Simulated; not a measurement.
# Dielectric response of MgF2 (110) films, part 4 of 5

Aim: the electronic and static ε of rutile MgF2 (110) from films of several thicknesses in a field.

Plane-wave DFT, PBEsol, built-in PAW.

So far. Step 16 (Single point on the relaxed film, 24 atoms, units 4): The gap is 5.97 eV, with the valence edge 8.95 eV and the conduction edge 2.98 eV under the upper vacuum level. Step 17 (Atoms held, 24 atoms, units 4, field 0.05 V/Å): The dipole is 0.0383 e·Å, and the gap on the mesh 5.777 eV.

### Step 18. Single point, 24 atoms, units 4, field -0.05 V/Å

input.yaml reads:

```yaml
crystal:
  lattice:
    - [3.052, 0.0, 0.0]
    - [0.0, 6.54073773, 0.0]
    - [0.0, 0.0, 30.388157253]
  atoms:
    - { symbol: F, position: [0.0, 0.5, 0.2937248828] }
    - { symbol: Mg, position: [0.0, 0.0, 0.3425017287] }
    - { symbol: Mg, position: [0.5, 0.5, 0.3309186687] }
    - { symbol: F, position: [0.5, 0.8121729156, 0.3346482803] }
    - { symbol: F, position: [0.5, 0.1878270844, 0.3346482803] }
    - { symbol: F, position: [0.0, 0.5, 0.3779696956] }
    - { symbol: F, position: [0.0, 0.0, 0.4059517809] }
    - { symbol: Mg, position: [0.0, 0.5, 0.4426125539] }
    - { symbol: Mg, position: [0.5, 0.0, 0.4493224289] }
    - { symbol: F, position: [0.5, 0.3021598889, 0.4452622124] }
    - { symbol: F, position: [0.5, 0.6978401111, 0.4452622124] }
    - { symbol: F, position: [0.0, 0.0, 0.4909621556] }
    - { symbol: F, position: [0.0, 0.5, 0.5090378434] }
    - { symbol: Mg, position: [0.0, 0.0, 0.557387445] }
    - { symbol: Mg, position: [0.5, 0.5, 0.5506775699] }
    - { symbol: F, position: [0.5, 0.8021598888, 0.5547377875] }
    - { symbol: F, position: [0.5, 0.1978401112, 0.5547377875] }
    - { symbol: F, position: [0.0, 0.5, 0.594048219] }
    - { symbol: F, position: [0.0, 0.0, 0.6220303046] }
    - { symbol: Mg, position: [0.0, 0.5, 0.6574982716] }
    - { symbol: Mg, position: [0.5, 0.0, 0.6690813311] }
    - { symbol: F, position: [0.5, 0.312172915, 0.6653517211] }
    - { symbol: F, position: [0.5, 0.687827085, 0.6653517211] }
    - { symbol: F, position: [0.0, 0.0, 0.7062751179] }
kpoints:
  mp_grid: { grid: [8, 4, 1] }
hamiltonian:
  xc: pbesol
scf:
  occupations: { method: fixed }
  convergence: { dr2_threshold: 1.0e-10 }
efield:
  axis: 3
  dipole_correction: true
  ramp_position: 0.97
  ramp_width: 0.06
  amplitude: -0.05
output:
  write_potential: true
  write_density: true
  volumetric_format: npy
```

Run with:

```console
dft run input.yaml --threads 4 --pin off --max-ram 16384MiB --backend cpu --events-out ev --progress --plain --runs-dir out
```

Numbers of over 12 decimals in the logs are rounded to 6 here.

What it wrote:

```text
[...]
Crystal: 24 atoms, lattice volume = 606.618 Å³
Basis set: ecut = 420 eV, 11755 PW (Γ)
Bands: 120, of which v1, the nominal top of the filled ones, is band 96 counted from 1 (95 counted from 0)
Symmetry: 4 space group operations
k-points: 15 of 32
[...]
k-point 0: bands = [... 92 lower, -3.9777, -3.8896, -3.8368, -3.5880, 2.2316, 2.5952, 3.3901, 4.3365, ... 20 higher]
  k-point 1: bands = [... 92 lower, -3.9768, -3.9335, -3.8260, -3.6315, 2.5704, 2.8896, 3.6151, 4.4941, ... 20 higher]
  k-point 2: bands = [... 92 lower, -3.9800, -3.9759, -3.8126, -3.6779, 3.1321, 3.3925, 3.9710, 4.0309, ... 20 higher]
  k-point 14: bands = [... 92 lower, -3.9920, -3.8712, -3.6912, -3.5633, 6.1502, 6.4581, 7.2567, 7.4697, ... 20 higher]
[key lines of the parts left out:]
SCF converged after 12 iterations
Free energy (F): -28141.935067 eV
Fermi energy:    -3.545732 eV
Dipole field:    D = -0.011427 V/Å  (p = -0.038306 e·Å, saw-weighted, corrected)
```

The job ended after 50 s (4 threads of Arm Neoverse V1, shared host; peak memory 2.2 GiB; 3.3 min of CPU time).

The dipole is -0.0383 e·Å, and the gap on the mesh 5.777 eV.

### Step 19. Response with the atoms held, 24 atoms, units 4

This step: plane-wave DFT, PBEsol, built-in PAW; response to a field along the normal, atoms held.

Local field over the applied field, running mean. From the potentials at -0.05 and 0.05 V/Å; running mean over 3.27 Å, taken twice. Local field over applied field against z:

| z (Å) | local field over applied field |
| --- | --- |
| 4 | 0.972 |
| 6 | 0.974 |
| 8 | 0.796 |
| 10 | 0.558 |
| 12 | 0.492 |
| 14 | 0.493 |
| 16 | 0.492 |
| 18 | 0.492 |
| 20 | 0.532 |
| 22 | 0.744 |
| 24 | 0.955 |
| 26 | 0.999 |

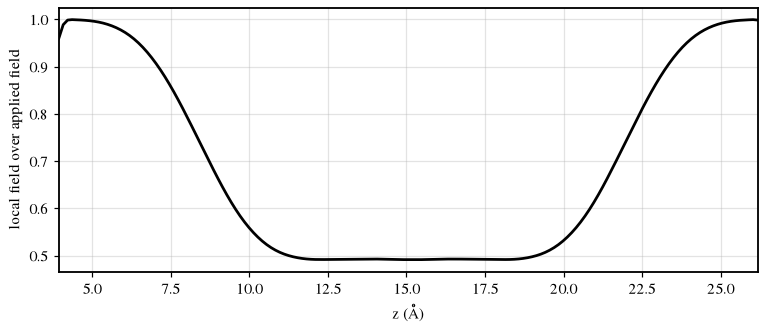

Local field over applied field, plotted against z.

The induced dipole is that of a conductor 6.95 Å thick.

### Step 20. Field on, atoms free, 24 atoms, units 4, field 0.05 V/Å

This step: plane-wave DFT, PBEsol, built-in PAW.

The same pair of relaxations in the field for this thickness.

input.yaml: that of step 18 with these lines changed.

```diff
@@ -42,3 +42,6 @@
   ramp_width: 0.06
-  amplitude: -0.05
+  amplitude: 0.05
+relax:
+  f_tol: 0.0006
+  max_steps: 70
 output:
```

What it wrote:

```text
[...]
Crystal: 24 atoms, lattice volume = 606.618 Å³
Basis set: ecut = 420 eV, 11755 PW (Γ), exchange–correlation on 48×90×432 points (8 copies of the dense FFT grid, shifted against one another)
Bands: 120, of which v1, the nominal top of the filled ones, is band 96 counted from 1 (95 counted from 0)
Symmetry: 4 space group operations
k-points: 15 of 32
[...]
- { symbol: Mg, position: [0, 0, 0.557446] }
    - { symbol: Mg, position: [0.500000, 0.5, 0.550764] }
[...]
- { symbol: F, position: [0, 0, 0.622009] }
    - { symbol: Mg, position: [1.7214684963696193e-19, 0.5, 0.657602] }
    - { symbol: Mg, position: [0.500000, 0, 0.669144] }
    - { symbol: F, position: [0.500000, 0.312137, 0.665308] }
    - { symbol: F, position: [0.500000, 0.687863, 0.665308] }
    - { symbol: F, position: [0, 0, 0.706249] }
[key lines of the parts left out:]
SCF converged after 5 iterations
Free energy (F): -28141.934975 eV
Fermi energy:    -3.647423 eV
Dipole field:    D = 0.018421 V/Å  (p = 0.061755 e·Å, saw-weighted, corrected)
```

Elapsed: 2.1 min, on 4 threads; peak memory 1.9 GiB; 8.4 min of CPU time.

No atom moved by 0.005 Å in the relaxation.

The relaxation took 5 steps and lowered the energy by 5.9e-4 eV; the largest force on the free atoms ends at 1.8e-4 eV/Å.

The dipole is 0.0618 e·Å, and the gap on the mesh 5.908 eV.

### Step 21. Relaxing in the field, 24 atoms, units 4, field -0.05 V/Å

The opposite sign, again from the field-free geometry; the difference of the two cancels what relaxes without a field.

input.yaml: that of step 20 with these lines changed.

```diff
@@ -42,3 +42,3 @@
   ramp_width: 0.06
-  amplitude: 0.05
+  amplitude: -0.05
 relax:
```

What it wrote:

```text
[...]
Crystal: 24 atoms, lattice volume = 606.618 Å³
Basis set: ecut = 420 eV, 11755 PW (Γ), exchange–correlation on 48×90×432 points (8 copies of the dense FFT grid, shifted against one another)
Bands: 120, of which v1, the nominal top of the filled ones, is band 96 counted from 1 (95 counted from 0)
Symmetry: 4 space group operations
k-points: 15 of 32
[...]
- { symbol: Mg, position: [0, 0, 0.557335] }
    - { symbol: Mg, position: [0.500000, 0.5, 0.550593] }
[...]
- { symbol: F, position: [0, 0, 0.622061] }
    - { symbol: Mg, position: [-1.2734241331176926e-19, 0.5, 0.657421] }
    - { symbol: Mg, position: [0.500000, 0, 0.669036] }
    - { symbol: F, position: [0.500000, 0.312195, 0.665418] }
    - { symbol: F, position: [0.500000, 0.687805, 0.665418] }
    - { symbol: F, position: [0, 0, 0.706315] }
[key lines of the parts left out:]
SCF converged after 5 iterations
Free energy (F): -28141.934975 eV
Fermi energy:    -3.647423 eV
Dipole field:    D = -0.018421 V/Å  (p = -0.061755 e·Å, saw-weighted, corrected)
```

Elapsed: 2.1 min, on 4 threads; peak memory 1.9 GiB.

Hardly anything moved in the relaxation; the energy changed by under 0.2 meV an atom.

The relaxation took 5 steps and lowered the energy by 5.9e-4 eV; the largest force on the free atoms ends at 1.8e-4 eV/Å.

The dipole is -0.0618 e·Å, and the gap on the mesh 5.908 eV.

### Step 22. Response with the atoms relaxed, 24 atoms, units 4

This step: plane-wave DFT, PBEsol, built-in PAW; response to a field along the normal, atoms relaxed.

This step gave:

| Quantity | Value |
| --- | --- |
| equivalent conductor thickness p/(ε₀AE) | 11.20 Å |
| inner field over outer field | 0.1764 |
| local ε in the middle | 5.668 |

Local field over the applied field, running mean. From the potentials at -0.05 and 0.05 V/Å; running mean over 3.27 Å, taken twice. Local field over applied field against z:

| z (Å) | local field over applied field |
| --- | --- |
| 4 | 0.977 |
| 6 | 0.970 |
| 8 | 0.687 |
| 10 | 0.258 |
| 12 | 0.168 |
| 14 | 0.177 |
| 16 | 0.175 |
| 18 | 0.165 |
| 20 | 0.205 |
| 22 | 0.598 |
| 24 | 0.951 |
| 26 | 0.999 |

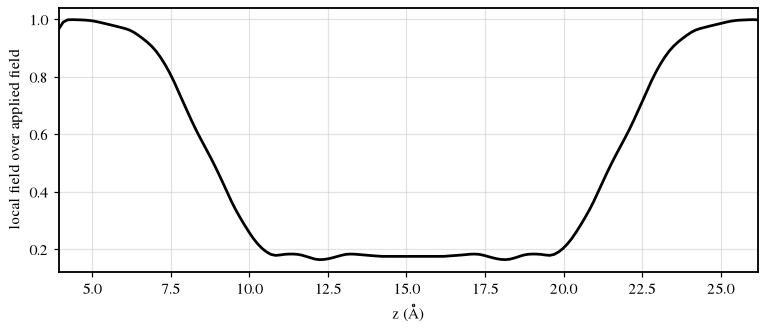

Local field over applied field, plotted against z.

The induced dipole is that of a conductor 11.20 Å thick.

### Step 23. Relaxation, 30 atoms, units 5

This step: plane-wave DFT, PBEsol, built-in PAW.

System of this step: MgF2 (110), 5 units. The cell holds 30 atoms: 20 F and 10 Mg. Cell: a = 3.052 Å, b = 6.541 Å, c = 33.659 Å, α = 90.0°, β = 90.0°, γ = 90.0°. It derives from MgF2 (rutile MgF2). Vacuum lies along c.

The next thickness, treated alike, so that differences show the interior and the faces cancel.

input.yaml reads:

```yaml
crystal:
  lattice:
    - [3.052, 0.0, 0.0]
    - [0.0, 6.54073773, 0.0]
    - [0.0, 0.0, 33.658526116]
  atoms:
    - { symbol: F, position: [0.0, 0.5, 0.2673913875] }
    - { symbol: Mg, position: [0.0, 0.0, 0.3056736738] }
    - { symbol: Mg, position: [0.5, 0.5, 0.3056736738] }
    - { symbol: F, position: [0.5, 0.803, 0.3056736738] }
    - { symbol: F, position: [0.5, 0.197, 0.3056736738] }
    - { symbol: F, position: [0.0, 0.5, 0.34395596] }
    - { symbol: F, position: [0.0, 0.0, 0.3645545506] }
    - { symbol: Mg, position: [0.0, 0.5, 0.4028368369] }
    - { symbol: Mg, position: [0.5, 0.0, 0.4028368369] }
    - { symbol: F, position: [0.5, 0.303, 0.4028368369] }
    - { symbol: F, position: [0.5, 0.697, 0.4028368369] }
    - { symbol: F, position: [0.0, 0.0, 0.4411191232] }
    - { symbol: F, position: [0.0, 0.5, 0.4617177137] }
    - { symbol: Mg, position: [0.0, 0.0, 0.5] }
    - { symbol: Mg, position: [0.5, 0.5, 0.5] }
    - { symbol: F, position: [0.5, 0.803, 0.5] }
    - { symbol: F, position: [0.5, 0.197, 0.5] }
    - { symbol: F, position: [0.0, 0.5, 0.5382822863] }
    - { symbol: F, position: [0.0, 0.0, 0.5588808768] }
    - { symbol: Mg, position: [0.0, 0.5, 0.5971631631] }
    - { symbol: Mg, position: [0.5, 0.0, 0.5971631631] }
    - { symbol: F, position: [0.5, 0.303, 0.5971631631] }
    - { symbol: F, position: [0.5, 0.697, 0.5971631631] }
    - { symbol: F, position: [0.0, 0.0, 0.6354454494] }
    - { symbol: F, position: [0.0, 0.5, 0.65604404] }
    - { symbol: Mg, position: [0.0, 0.0, 0.6943263262] }
    - { symbol: Mg, position: [0.5, 0.5, 0.6943263262] }
    - { symbol: F, position: [0.5, 0.803, 0.6943263262] }
    - { symbol: F, position: [0.5, 0.197, 0.6943263262] }
    - { symbol: F, position: [0.0, 0.5, 0.7326086125] }
kpoints:
  mp_grid: { grid: [8, 4, 1] }
hamiltonian:
  xc: pbesol
scf:
  occupations: { method: fixed }
  convergence: { dr2_threshold: 1.0e-09 }
efield:
  axis: 3
  dipole_correction: true
  ramp_position: 0.97
  ramp_width: 0.06
relax:
  f_tol: 0.003
  max_steps: 100
output:
  write_potential: true
  write_density: true
  volumetric_format: npy
```

What it wrote:

```text
[...]
Crystal: 30 atoms, lattice volume = 671.903 Å³
Basis set: ecut = 420 eV, 13039 PW (Γ), exchange–correlation on 48×90×450 points (8 copies of the dense FFT grid, shifted against one another)
Bands: 150, of which v1, the nominal top of the filled ones, is band 120 counted from 1 (119 counted from 0)
Symmetry: 4 space group operations
k-points: 15 of 32
[...]
- { symbol: F, position: [-1.1869964723318353e-18, 0.5, 0.657983] }
    - { symbol: Mg, position: [1.378917349726357e-18, 0, 0.692074] }
    - { symbol: Mg, position: [0.500000, 0.5, 0.700494] }
    - { symbol: F, position: [0.500000, 0.812224, 0.698543] }
    - { symbol: F, position: [0.500000, 0.187776, 0.698543] }
    - { symbol: F, position: [-9.44899820994429e-19, 0.5, 0.734152] }
[key lines of the parts left out:]
SCF converged after 5 iterations
Free energy (F): -35177.792672 eV
Fermi energy:    -2.976240 eV
Dipole field:    D = -0.000000 V/Å  (p = -0.000000 e·Å, saw-weighted, corrected)
Work function:   Φ+ = 8.8664 eV   Φ− = 8.8664 eV
```

The job ended after 4.4 min (4 threads; peak memory 2.5 GiB; 18 min of CPU time).

Step by step:

| step | energy less that of the first step (eV) | largest force component (eV/Å) |
| --- | --- | --- |
| 1 | 0.0000 | 1.3566 |
| 2 | -0.2532 | 1.1565 |
| 3 | -0.4797 | 0.2729 |
| 4 | -0.4952 | 0.0413 |
| 5 | -0.4957 | 0.0122 |
| 6 | -0.4958 | 0.0106 |
| 7 | -0.4958 | 0.0010 |

Forces are held to the 4 operations that the run works with; a distortion that breaks them can't arise in this run.

The atoms that moved most (Å):

| atom | dx | dy | dz | length |
| --- | --- | --- | --- | --- |
| Mg3 | 0.000 | 0.000 | -0.208 | 0.208 |
| Mg27 | 0.000 | 0.000 | 0.208 | 0.208 |
| F28 | 0.000 | 0.060 | 0.142 | 0.154 |
| F29 | 0.000 | -0.060 | 0.142 | 0.154 |
| F4 | 0.000 | 0.060 | -0.142 | 0.154 |
| F5 | 0.000 | -0.060 | -0.142 | 0.154 |
| Mg26 | 0.000 | 0.000 | -0.076 | 0.076 |
| Mg2 | 0.000 | 0.000 | 0.076 | 0.076 |

Running mean over 3.27 Å of the planar mean; the ramp of the sawtooth is left out. Table of electron's electrostatic potential energy less the highest filled level by z:

| z (Å) | electron's electrostatic potential energy less the highest filled level (eV) |
| --- | --- |
| 4 | 8.87 |
| 6 | 8.86 |
| 8 | 6.81 |
| 10 | -0.300 |
| 12 | -0.501 |
| 14 | -0.905 |
| 16 | -0.841 |
| 18 | -0.815 |
| 20 | -0.878 |
| 22 | -0.448 |
| 24 | 0.223 |
| 26 | 7.59 |
| 28 | 8.86 |
| 30 | 8.87 |

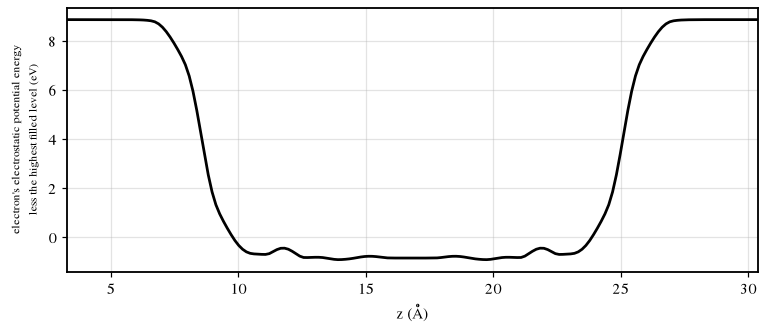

Electron's electrostatic potential energy less the highest filled level, plotted against z.

The relaxation took 7 steps and lowered the energy by 0.50 eV; the largest force on the free atoms ends at 9.5e-4 eV/Å.

The gap is 5.95 eV, with the valence edge 8.87 eV and the conduction edge 2.91 eV under the upper vacuum level.

### Step 24. The series together

Times are for 4 threads of Arm Neoverse V1, shared host. The series side by side:

| no. | units | gap by band count (eV) | ionisation energy, upper face (eV) | electron affinity, upper face (eV) | time | memory (GiB) |
| --- | --- | --- | --- | --- | --- | --- |
| 1 | 2 | 6.068 | 9.148 | 3.080 | 46 s | 0.97 |
| 2 | 3 | 5.887 | 8.786 | 2.899 | 88 s | 1.4 |
| 3 | 4 | 5.965 | 8.948 | 2.983 | 2.9 min | 1.9 |
| 4 | 5 | 5.953 | 8.866 | 2.914 | 4.4 min | 2.5 |

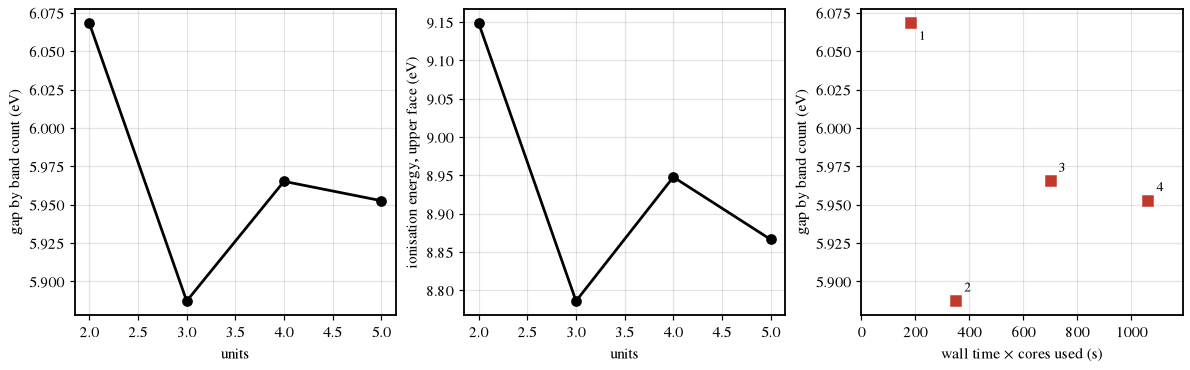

The series as plots; the last panel sets the first result against cost, with the runs numbered as in the table.

The valence density, planar mean (2) oscillates, so the rows of the table below give means over windows of 2.5 Å about each position, cut where the curve ends. Its maxima inside the range that stand out by 2 % of the span (Å: e/Å³): 8.9: 0.456, 10.1: 1.65, 11.5: 0.492, 12.4: 0.492, 13.7: 1.65, 14.9: 0.456. Its minima: 9.4: 0.261, 11.0: 0.371, 11.9: 0.304, 12.8: 0.371, 14.5: 0.261.

The runs together. The valence density, planar mean by z; means over each step:

| z (Å) | 2 (e/Å³) | 3 (e/Å³) | 4 (e/Å³) | 5 (e/Å³) |
| --- | --- | --- | --- | --- |
| 5.0 | 5.1e-6 | 3.8e-6 | 4.5e-6 | 4.3e-6 |
| 7.5 | 0.0583 | 0.0397 | 0.0493 | 0.0461 |
| 10.0 | 0.791 | 0.794 | 0.797 | 0.794 |
| 12.5 | 0.676 | 0.759 | 0.750 | 0.759 |
| 15.0 | 0.398 | 0.503 | 0.511 | 0.505 |
| 17.5 | 6.4e-4 | 0.782 | 0.826 | 0.842 |
| 20.0 | 0 | 0.00879 | 0.803 | 0.804 |
| 22.5 | 0 | 0 | 0.117 | 0.757 |

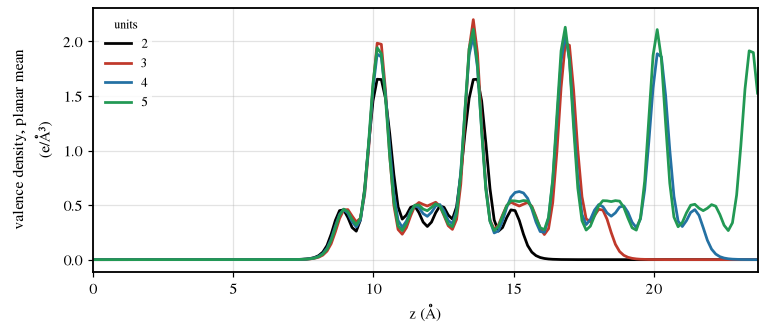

Valence density, planar mean, plotted against z.

### Step 25. Single point on the relaxed film, 30 atoms, units 5

The next thickness, treated alike, so that differences show the interior and the faces cancel.

input.yaml reads:

```yaml
crystal:
  lattice:
    - [3.052, 0.0, 0.0]
    - [0.0, 6.54073773, 0.0]
    - [0.0, 0.0, 33.658526116]
  atoms:
    - { symbol: F, position: [0.0, 0.5, 0.2658479281] }
    - { symbol: Mg, position: [0.0, 0.0, 0.3079260825] }
    - { symbol: Mg, position: [0.5, 0.5, 0.2995061608] }
    - { symbol: F, position: [0.5, 0.8122237904, 0.3014569624] }
    - { symbol: F, position: [0.5, 0.1877762096, 0.3014569624] }
    - { symbol: F, position: [0.0, 0.5, 0.3420170469] }
    - { symbol: F, position: [0.0, 0.0, 0.3651605065] }
    - { symbol: Mg, position: [0.0, 0.5, 0.4009063737] }
    - { symbol: Mg, position: [0.5, 0.0, 0.4038893161] }
    - { symbol: F, position: [0.5, 0.3020306725, 0.4022145553] }
    - { symbol: F, position: [0.5, 0.6979693275, 0.4022145553] }
    - { symbol: F, position: [0.0, 0.0, 0.44137702] }
    - { symbol: F, position: [0.0, 0.5, 0.46119337] }
    - { symbol: Mg, position: [0.0, 0.0, 0.4999999995] }
    - { symbol: Mg, position: [0.5, 0.5, 0.4999999994] }
    - { symbol: F, position: [0.5, 0.8035482555, 0.5000000007] }
    - { symbol: F, position: [0.5, 0.1964517445, 0.5000000007] }
    - { symbol: F, position: [0.0, 0.5, 0.5388066298] }
    - { symbol: F, position: [0.0, 0.0, 0.55862298] }
    - { symbol: Mg, position: [0.0, 0.5, 0.5990936248] }
    - { symbol: Mg, position: [0.5, 0.0, 0.5961106827] }
    - { symbol: F, position: [0.5, 0.3020306731, 0.5977854446] }
    - { symbol: F, position: [0.5, 0.6979693269, 0.5977854446] }
    - { symbol: F, position: [0.0, 0.0, 0.6348394942] }
    - { symbol: F, position: [0.0, 0.5, 0.6579829544] }
    - { symbol: Mg, position: [0.0, 0.0, 0.6920739163] }
    - { symbol: Mg, position: [0.5, 0.5, 0.7004938373] }
    - { symbol: F, position: [0.5, 0.8122237925, 0.6985430402] }
    - { symbol: F, position: [0.5, 0.1877762075, 0.6985430402] }
    - { symbol: F, position: [0.0, 0.5, 0.734152071] }
kpoints:
  mp_grid: { grid: [8, 4, 1] }
hamiltonian:
  xc: pbesol
scf:
  occupations: { method: fixed }
  convergence: { dr2_threshold: 1.0e-09 }
efield:
  axis: 3
  dipole_correction: true
  ramp_position: 0.97
  ramp_width: 0.06
output:
  eigenvalues: true
  dos: { projected: true, e_range: [-7, 7] }
  write_potential: true
  write_density: true
  volumetric_format: npy
checkpoint:
  write: end5.run
  compress: false
  write_wavefunctions: false
```

What it wrote:

```text
[...]
Crystal: 30 atoms, lattice volume = 671.903 Å³
Basis set: ecut = 420 eV, 13039 PW (Γ)
Bands: 150, of which v1, the nominal top of the filled ones, is band 120 counted from 1 (119 counted from 0)
Symmetry: 4 space group operations
k-points: 15 of 32
[...]
k-point 1: bands = [... 116 lower, -3.2541, -3.2519, -3.0547, -3.0547, 3.3266, 3.4611, 4.0300, 4.7219, ... 26 higher]
  k-point 2: bands = [... 116 lower, -3.2402, -3.2395, -3.1047, -3.1046, 3.9216, 3.9469, 4.5642, 4.7231, ... 26 higher]
  k-point 14: bands = [... 116 lower, -3.1245, -3.1243, -2.9955, -2.9954, 6.9469, 6.9470, 8.0447, 8.0841, ... 26 higher]
[key lines of the parts left out:]
SCF converged after 9 iterations
Free energy (F): -35177.793615 eV
Fermi energy:    -2.976362 eV
Dipole field:    D = -0.000000 V/Å  (p = -0.000002 e·Å, saw-weighted, corrected)
Work function:   Φ+ = 8.8664 eV   Φ− = 8.8664 eV
```

It took 72 s on 4 threads; peak memory 2.8 GiB.

Running mean over 3.27 Å of the planar mean; the ramp of the sawtooth is left out. Table of electron's electrostatic potential energy less the highest filled level by z:

| z (Å) | electron's electrostatic potential energy less the highest filled level (eV) |
| --- | --- |
| 5.0 | 8.87 |
| 7.5 | 7.88 |
| 10.0 | -0.300 |
| 12.5 | -0.795 |
| 15.0 | -0.776 |
| 17.5 | -0.841 |
| 20.0 | -0.878 |
| 22.5 | -0.676 |
| 25.0 | 3.49 |
| 27.5 | 8.86 |
| 30.0 | 8.87 |

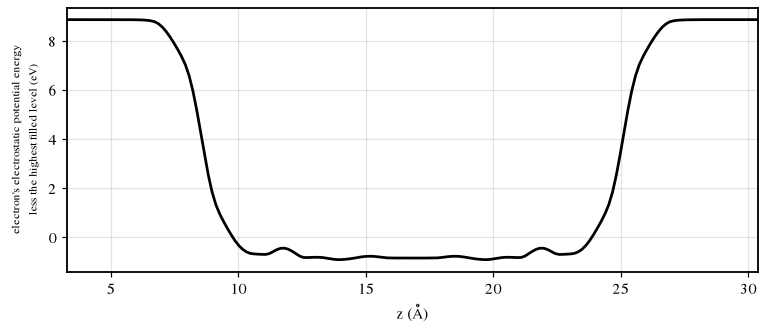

Electron's electrostatic potential energy less the highest filled level, plotted against z.

The gap is 5.95 eV, with the valence edge 8.87 eV and the conduction edge 2.91 eV under the upper vacuum level.

(Part 4 of 5 ends here.)

[Logs are printed without paths, hosts, clocks, repeated set-up lines and the standing remarks that a program may print on its own settings, such as how far it seeks lower states.]

[Hosts, paths, dates, database ids (printed as entryN), source tags and the programs' standing remarks are cut or masked in the printed files.]

[Maps of the electrostatic potential energy from the program leave out the sawtooth potential of an applied field or a dipole correction, so their vacuum need not be flat; planar profiles and work functions include it.]
